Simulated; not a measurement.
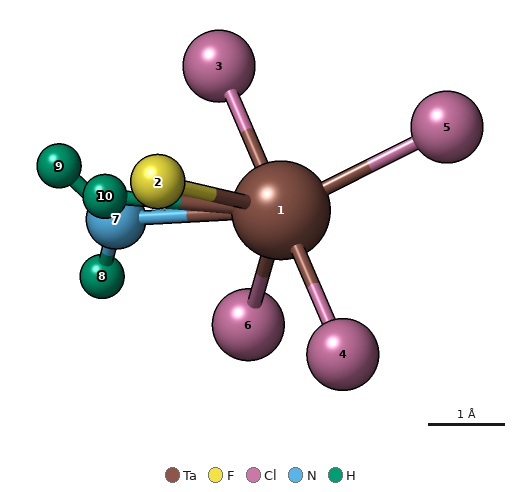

Fig. 1: The input geometry (ball-and-stick view, seen at a tilt; atoms are numbered from 1 in the order of the input). Sticks mark near contacts. Bond lengths as drawn: Cl–Ta 2.47 Å, F–Ta 2.28 Å, H–N 1.06 Å, H–Ta 2.37 Å and N–Ta 2.46 Å.

# Run report: TaNH$_{3}$Cl$_{4}$F, geometry relaxation (part 1 of 2)

TaNH$_{3}$Cl$_{4}$F, computed with RKS PBE/def2-SVP.

The input holds or restrains some coordinates. It belongs to a series of runs on one base structure; here: pulled along the bonds that form and break, towards end B. Figures and captions count atoms from 1; the log counts them from 0 in places.

**What the program printed**
```
The last accepted step is kept in [file] (removed where the run ends without a failure and the disk answers)
Engine: dft, aarch64-unknown-linux-gnu
Functional definition: PBE
  parameter kappa = 0.804
  parameter beta = 0.06672455060314922
  exchange = pbe_x(kappa = kappa, mu = beta*pi^2/3)
  correlation = pbe_c(beta = beta)
1578 factors; their error is unknown
mean field evaluation 1: about -55844.8849 eV, gradient 7.5e1 eV
mean field evaluation 2: about -55468.8943 eV, gradient 3.1e2 eV
mean field evaluation 4: about -55833.8653 eV, gradient 9.7e1 eV
mean field evaluation 8: about -55858.4069 eV, gradient 3.0e0 eV
mean field evaluation 16: about -55858.3330 eV, gradient 4.0e-2 eV
mean field evaluation 32: about -55858.2450 eV, gradient 1.4e0 eV
mean field -55858.33304091 eV, -2052.7558771153 hartree, gradient 5.8e-5 eV, S^2 0.000000; 3 other end points of the search recorded, 0 dependent functions left out
the calculation of the forces begins
reference -55858.33310386 eV, -2052.7558794289 hartree; 50, 50 occupied and 97, 97 virtual orbitals, 1578 factors
relax step   1: F+E_penalty+E_count = -55858.33304091 eV  Δ(F+E_penalty+E_count) = +0.000e0 eV  max|allowed force component| = 4.595e0 eV/Å  E_restraint = 23.10366917 eV  max|allowed force component, restraints' pulls added| = 2.216e1 eV/Å  Δτ_max = 0.0000 Å  (95 SCF iters, accepted)
  distance Ta 0 - N 6 = 2.4600 Å
  distance H 9 - F 1 = 1.3789 Å
  distance Ta 0 - F 1 = 2.2800 Å
  distance H 9 - N 6 = 1.5409 Å
these checks for a lower state are left out or cut short: starts, cluster_reference, orbital_swaps, neighbouring_geometries, increment
1578 factors; their error is unknown
mean field -55858.55075996 eV, -2052.7638781429 hartree, gradient 1.7e-5 eV, S^2 0.000000; 0 other end points of the search recorded, 0 dependent functions left out
[... from here on the field's lines of each further geometry are left out, up to the last ...]
relax step   2: F+E_penalty+E_count = -55858.55075996 eV  Δ(F+E_penalty+E_count) = -2.177e-1 eV  max|allowed force component| = 3.999e0 eV/Å  E_restraint = 10.04496641 eV  max|allowed force component, restraints' pulls added| = 1.556e1 eV/Å  Δτ_max = 0.1915 Å  (44 SCF iters, accepted)
relax step   3: F+E_penalty+E_count = -55859.08703260 eV  Δ(F+E_penalty+E_count) = -5.363e-1 eV  max|allowed force component| = 3.852e0 eV/Å  E_restraint = 2.92039729 eV  max|allowed force component, restraints' pulls added| = 8.392e0 eV/Å  Δτ_max = 0.1948 Å  (47 SCF iters, accepted)
relax step   4: F+E_penalty+E_count = -55860.30761732 eV  Δ(F+E_penalty+E_count) = -1.221e0 eV  max|allowed force component| = 2.411e0 eV/Å  E_restraint = 0.26350997 eV  max|allowed force component, restraints' pulls added| = 3.561e0 eV/Å  Δτ_max = 0.1950 Å  (40 SCF iters, accepted)
relax step   5: F+E_penalty+E_count = -55861.45591171 eV  Δ(F+E_penalty+E_count) = -1.148e0 eV  max|allowed force component| = 1.292e0 eV/Å  E_restraint = 0.04535377 eV  max|allowed force component, restraints' pulls added| = 1.292e0 eV/Å  Δτ_max = 0.1948 Å  (39 SCF iters, accepted)
relax step   6: F+E_penalty+E_count = -55862.03166005 eV  Δ(F+E_penalty+E_count) = -5.757e-1 eV  max|allowed force component| = 1.230e0 eV/Å  E_restraint = 0.04611098 eV  max|allowed force component, restraints' pulls added| = 1.066e0 eV/Å  Δτ_max = 0.1949 Å  (38 SCF iters, accepted)
relax step   7: F+E_penalty+E_count = -55862.38887394 eV  Δ(F+E_penalty+E_count) = -3.572e-1 eV  max|allowed force component| = 1.117e0 eV/Å  E_restraint = 0.04848185 eV  max|allowed force component, restraints' pulls added| = 9.199e-1 eV/Å  Δτ_max = 0.1950 Å  (38 SCF iters, accepted)
relax step   8: F+E_penalty+E_count = -55862.65284414 eV  Δ(F+E_penalty+E_count) = -2.640e-1 eV  max|allowed force component| = 1.007e0 eV/Å  E_restraint = 0.04409003 eV  max|allowed force component, restraints' pulls added| = 5.149e-1 eV/Å  Δτ_max = 0.1997 Å  (38 SCF iters, accepted)
relax step   9: F+E_penalty+E_count = -55862.74987820 eV  Δ(F+E_penalty+E_count) = -9.703e-2 eV  max|allowed force component| = 1.045e0 eV/Å  E_restraint = 0.04056820 eV  max|allowed force component, restraints' pulls added| = 4.579e-1 eV/Å  Δτ_max = 0.2000 Å  (36 SCF iters, accepted)
relax step  10: F+E_penalty+E_count = -55862.76708980 eV  Δ(F+E_penalty+E_count) = -1.721e-2 eV  max|allowed force component| = 9.748e-1 eV/Å  E_restraint = 0.04549857 eV  max|allowed force component, restraints' pulls added| = 7.908e-1 eV/Å  Δτ_max = 0.1952 Å  (38 SCF iters, accepted)
relax step  11: F+E_penalty+E_count = -55862.84172120 eV  Δ(F+E_penalty+E_count) = -7.463e-2 eV  max|allowed force component| = 1.082e0 eV/Å  E_restraint = 0.03636367 eV  max|allowed force component, restraints' pulls added| = 2.559e-1 eV/Å  Δτ_max = 0.2000 Å  (35 SCF iters, accepted)
relax step  12: F+E_penalty+E_count = -55862.90260455 eV  Δ(F+E_penalty+E_count) = -6.088e-2 eV  max|allowed force component| = 9.306e-1 eV/Å  E_restraint = 0.03144266 eV  max|allowed force component, restraints' pulls added| = 5.159e-1 eV/Å  Δτ_max = 0.1969 Å  (37 SCF iters, accepted)
relax step  13: F+E_penalty+E_count = -55862.96228534 eV  Δ(F+E_penalty+E_count) = -5.968e-2 eV  max|allowed force component| = 9.786e-1 eV/Å  E_restraint = 0.03298531 eV  max|allowed force component, restraints' pulls added| = 4.652e-1 eV/Å  Δτ_max = 0.1965 Å  (37 SCF iters, accepted)
relax step  14: F+E_penalty+E_count = -55863.01416831 eV  Δ(F+E_penalty+E_count) = -5.188e-2 eV  max|allowed force component| = 1.035e0 eV/Å  E_restraint = 0.04120905 eV  max|allowed force component, restraints' pulls added| = 4.102e-1 eV/Å  Δτ_max = 0.1945 Å  (37 SCF iters, accepted)
relax step  15: F+E_penalty+E_count = -55863.06477331 eV  Δ(F+E_penalty+E_count) = -5.061e-2 eV  max|allowed force component| = 1.192e0 eV/Å  E_restraint = 0.04245523 eV  max|allowed force component, restraints' pulls added| = 3.396e-1 eV/Å  Δτ_max = 0.1996 Å  (37 SCF iters, accepted)
relax step  16: F+E_penalty+E_count = -55863.07827390 eV  Δ(F+E_penalty+E_count) = -1.350e-2 eV  max|allowed force component| = 1.328e0 eV/Å  E_restraint = 0.04304040 eV  max|allowed force component, restraints' pulls added| = 1.720e-1 eV/Å  Δτ_max = 0.1497 Å  (38 SCF iters, accepted)
relax step  17: F+E_penalty+E_count = -55863.07991666 eV  Δ(F+E_penalty+E_count) = -1.643e-3 eV  max|allowed force component| = 1.289e0 eV/Å  E_restraint = 0.04433397 eV  max|allowed force component, restraints' pulls added| = 1.829e-1 eV/Å  Δτ_max = 0.0399 Å  (34 SCF iters, accepted)
relax step  18: F+E_penalty+E_count = -55863.08169593 eV  Δ(F+E_penalty+E_count) = -1.779e-3 eV  max|allowed force component| = 1.254e0 eV/Å  E_restraint = 0.04434469 eV  max|allowed force component, restraints' pulls added| = 1.515e-1 eV/Å  Δτ_max = 0.0992 Å  (33 SCF iters, accepted)
the calculation of the forces begins
reference -55863.08322027 eV, -2052.9304429872 hartree; 50, 50 occupied and 97, 97 virtual orbitals, 1578 factors
relax step  19: F+E_penalty+E_count = -55863.08315402 eV  Δ(F+E_penalty+E_count) = -1.458e-3 eV  max|allowed force component| = 1.279e0 eV/Å  E_restraint = 0.04438759 eV  max|allowed force component, restraints' pulls added| = 1.401e-2 eV/Å  Δτ_max = 0.0285 Å  (33 SCF iters, accepted)
  distance Ta 0 - N 6 = 2.1089 Å
  distance H 9 - F 1 = 0.9354 Å
  distance Ta 0 - F 1 = 3.1249 Å
  distance H 9 - N 6 = 2.2508 Å
1578 factors; their error is unknown
mean field evaluation 192: about -55863.1668 eV, gradient 1.5e0 eV
```

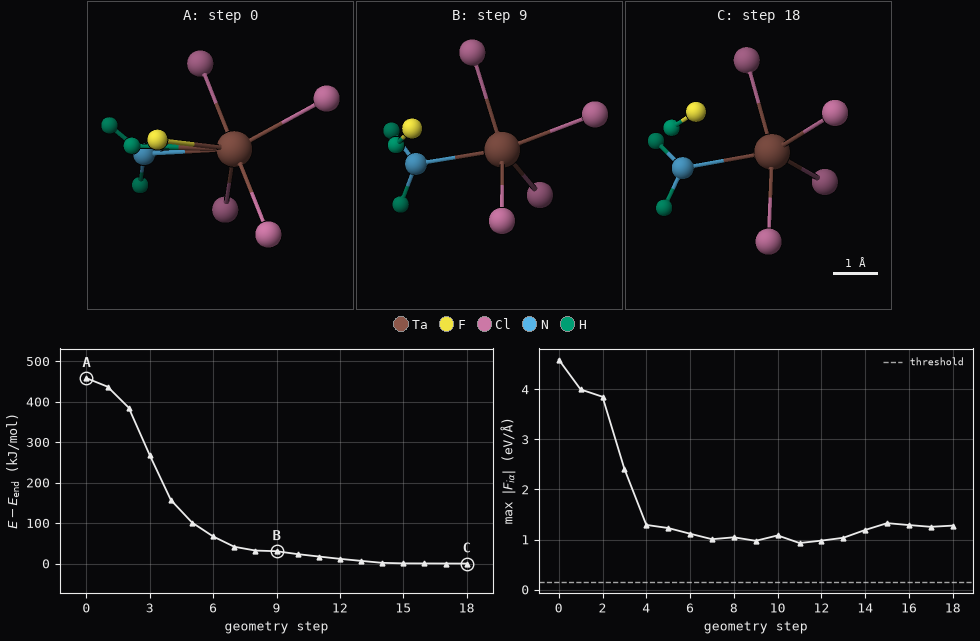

Fig. 2: Frames of the restrained relaxation (ball-and-stick view, seen at a tilt) above the curves, on which the letters mark them (the first geometry is step 0 here and step 1 in the log).

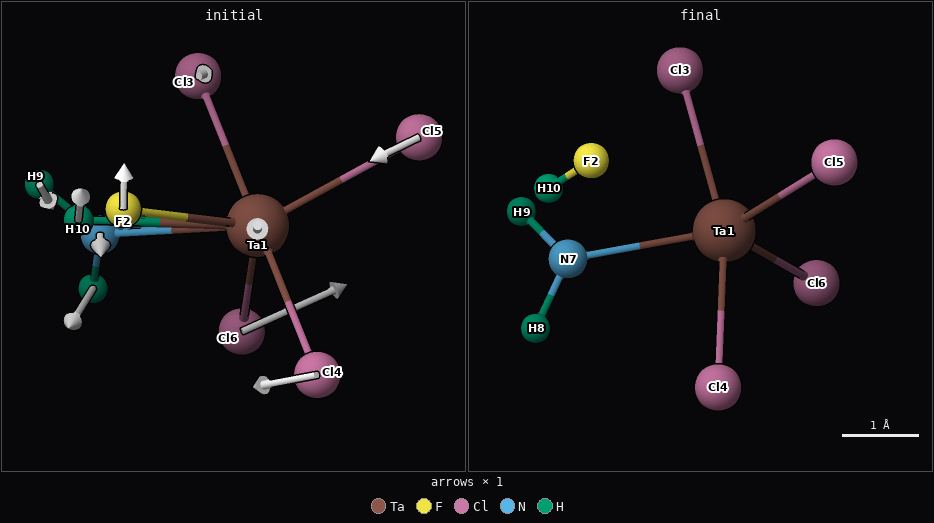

Fig. 3: Before (left) and after (right) the restrained relaxation, at one scale (ball-and-stick view, seen at a tilt). The white arrows give the displacements, at true length. The largest move after the best rigid fit is that of Cl6, 1.64 Å. By element the largest moves are Cl 1.64 Å, H 1.40 Å, Ta 0.75 Å, F 0.68 Å, N 0.44 Å. Among the contacts that change: Ta1–F2 2.280 → 3.125 Å, Ta1–H10 2.367 → 2.963 Å, F2–H10 1.379 → 0.935 Å, Ta1–N7 2.460 → 2.109 Å. New bonds form: F2–H10 (1.38 → 0.94 Å). Bonds break: Ta1–F2 (2.28 → 3.12 Å). Among the angles that change: Cl6–Ta1–N7 57.5° → 111.4°, Cl4–Ta1–N7 120.4° → 82.5°, Cl3–Ta1–N7 59.6° → 82.5°. The energy falls by 458.3 kJ/mol in 18 geometry steps. Largest force component: 4.6 eV/Å at the start, 1.3 eV/Å at the end. (Atoms are counted from 1 in the order of the input.)

```
mean field -55863.08315402 eV, -2052.9304405525 hartree, gradient 1.6e-5 eV, S^2 0.000000; 1 other end points of the search recorded, 0 dependent functions left out
the calculation of the forces begins
reference -55863.08322027 eV, -2052.9304429872 hartree; 50, 50 occupied and 97, 97 virtual orbitals, 1578 factors
Total energy: -55863.08322027 eV, -2052.9304429872 hartree
Atom 0 at    -0.473807    -0.485696     0.343511 Å, force     1.175405    -1.039365     0.374487 eV/Å
Atom 1 at     2.486224     0.513293     0.272019 Å, force    -0.143036     0.394888    -0.126568 eV/Å
Atom 2 at    -0.280966     0.070356     2.608451 Å, force    -0.003638     0.002381     0.005554 eV/Å
Atom 3 at     0.026544    -1.216832    -1.823128 Å, force     0.002094    -0.002823     0.000387 eV/Å
Atom 4 at    -0.532079     1.739676    -0.310939 Å, force    -0.000291     0.000691     0.005000 eV/Å
Atom 5 at    -2.612635    -1.285727     0.425676 Å, force    -0.001696    -0.000963     0.002653 eV/Å
Atom 6 at     0.923788    -1.973779     0.872475 Å, force    -0.829748     1.278762    -0.427801 eV/Å
Atom 7 at     1.259690    -2.680524     0.209883 Å, force     0.000115     0.005280     0.002729 eV/Å
Atom 8 at     1.145320    -2.209186     1.845549 Å, force    -0.002822     0.003531    -0.004378 eV/Å
Atom 9 at     2.481321    -0.384281     0.535303 Å, force    -0.196383    -0.642382     0.167936 eV/Å
Dipole moment:     0.169117    -0.591844     0.186157 e Å
```

**Trajectory as extended XYZ (Å, eV, eV/Å), 19 frames, from step=1 to step=19**
```
10
Properties=species:S:1:pos:R:3:forces:R:3 step=1 energy=-55858.33304
Ta    0.0000    0.0000    0.0000    0.5013  -2.7873   1.2691
F     2.2800    0.0000    0.0000   -2.6298  -0.8101   0.7950
Cl    0.0000    0.0000    2.4700   -0.7353   2.6523  -0.1936
Cl    0.0000    0.0000   -2.4700    0.2060   0.0303   1.8363
Cl   -1.2350    2.1390    0.0000    1.0306  -1.9048   0.1537
Cl   -1.2350   -2.1390    0.0000   -2.1717   2.0149  -1.9400
N     0.7757   -1.9759    1.2433    4.5945   1.7269  -1.1282
H     0.2944   -2.9105    1.1069    1.7211   0.6375  -0.2583
H     1.5912   -1.8927    1.9153   -1.4524  -0.6041   0.7568
H     1.9521   -1.1336    0.7133   -1.0644  -0.9556  -1.2910
10
Properties=species:S:1:pos:R:3:forces:R:3 step=2 energy=-55858.55076
Ta   -0.1450   -0.0886    0.0499    1.1206  -2.3808   0.8340
F     2.4218   -0.0537    0.0369   -2.2360  -2.1591   1.5641
Cl   -0.0105    0.0320    2.4717   -0.5943   2.4726   0.0935
Cl    0.0015   -0.0003   -2.4451    0.1949  -0.0714   1.9856
Cl   -1.2241    2.1162    0.0023    0.6382  -1.7377   0.2356
Cl   -1.2684   -2.1248   -0.0231   -2.7967   1.1609  -1.9412
N     0.7096   -1.9658    1.2530    3.9991   1.4913  -0.7698
H     0.3055   -2.9127    1.0999    1.0837   0.2088   0.0334
H     1.5626   -1.8979    1.9154   -1.6879  -0.4483  -0.2813
H     2.0705   -1.0171    0.6180    0.2784   1.4637  -1.7540
10
Properties=species:S:1:pos:R:3:forces:R:3 step=3 energy=-55859.08703
Ta   -0.2547   -0.1738    0.0936    1.6129  -0.9907   0.6019
F     2.5420   -0.1065    0.0704   -0.9632  -0.4217   0.4527
Cl   -0.0176    0.0667    2.4763   -0.4744   2.2566   0.2466
Cl    0.0048   -0.0026   -2.4136    0.1800  -0.2035   2.0764
Cl   -1.2186    2.0908    0.0069    0.4187  -1.6307   0.2748
Cl   -1.3183   -2.1194   -0.0522   -3.4385  -0.2371  -1.9007
N     0.6408   -1.9564    1.2588    3.8525   1.5347  -0.4278
H     0.3124   -2.9156    1.1030    0.5390  -0.2574   0.0531
H     1.5347   -1.9017    1.8985   -2.0038  -0.2652  -0.8367
H     2.1980   -0.8942    0.5370    0.2769   0.2149  -0.5401
10
Properties=species:S:1:pos:R:3:forces:R:3 step=4 energy=-55860.30762
Ta   -0.3271   -0.2654    0.1524    1.5247  -0.7654   0.4494
F     2.6928   -0.0894    0.0699    0.3157   1.9065  -0.8969
Cl   -0.0356    0.1817    2.4918   -0.2622   1.4782   0.0181
Cl    0.0176   -0.0215   -2.2993    0.2693  -0.3086   1.7757
Cl   -1.2062    2.0041    0.0267    0.1397  -1.2536   0.2602
Cl   -1.4914   -2.1469   -0.1377   -2.4108  -0.1574  -0.9870
N     0.6224   -1.9371    1.2151    2.3304   1.0310  -0.8109
H     0.3233   -2.9163    1.1044    0.3187   0.0631  -0.1403
H     1.4696   -1.8969    1.8719   -1.5046   0.0671  -0.5380
H     2.3579   -0.8249    0.4835   -0.7210  -2.0609   0.8697
```

Time and hardware: the PBE/def2-SVP relaxation behind this (10 atoms in its input) needed 50 s (wall time) on 4 threads of Arm Neoverse V2, with a peak memory of 0.25 GiB. Launch command: `dft run input.yaml --threads 4 --pin off --max-ram 5120MiB --backend cpu --events-out ev --progress --plain --runs-dir out`. The host was shared, so the time is rough. The program was a development build.
